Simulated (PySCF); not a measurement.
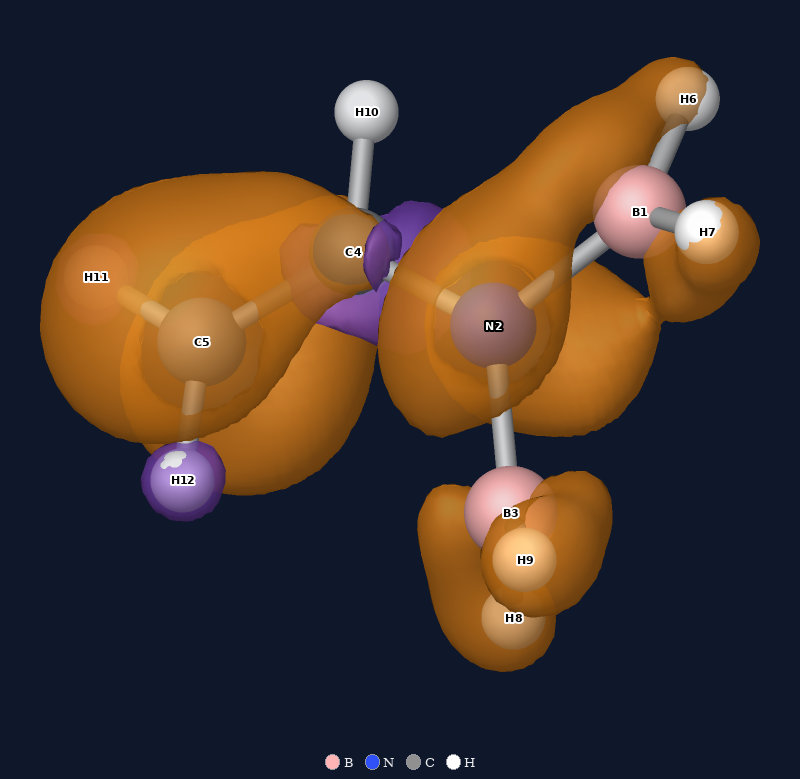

C2H7B2N (SMILES B[N+](B)C=C) (charge +1, doublet). Isosurfaces of the spin density (α minus β) at +0.015 (orange) and −0.015 e/Å³ (purple), seen at a tilt.

Geometry: GFN2-xTB.

These are results of PySCF 2.14.0, density-fitted response routines, UKS B3LYP, pcH-1 on B C H N, non-relativistic, mean-field spin-orbit, GIAO, not measurements.

```xyz
12

B    -1.4615    0.9395    0.6355
N    -0.4248    0.1343    0.0391
B    -0.8271   -0.7728   -1.0005
C     0.8417    0.2298    0.5304
C     1.9155   -0.3790   -0.0314
H    -1.4694    1.1039    1.7915
H    -2.2718    1.4314   -0.0438
H    -0.6878   -1.9259   -0.8619
H    -1.3074   -0.3554   -1.9807
H     0.9704    0.8641    1.4000
H     2.8938   -0.2762    0.4094
H     1.8294   -0.9943   -0.9136
```

Which atoms carry the spin?

Answer. The unpaired spin (1 electron) lies mostly on C5 (about 0.4), N2 (about 0.3) and C4 (about 0.1), in electrons by Hirshfeld's partition.

Cost: the PySCF run behind this (12 atoms in its input) needed 20 s on one thread of Arm Neoverse V2, with a peak memory of 0.69 GiB. The host was shared with other jobs, which can slow a run.
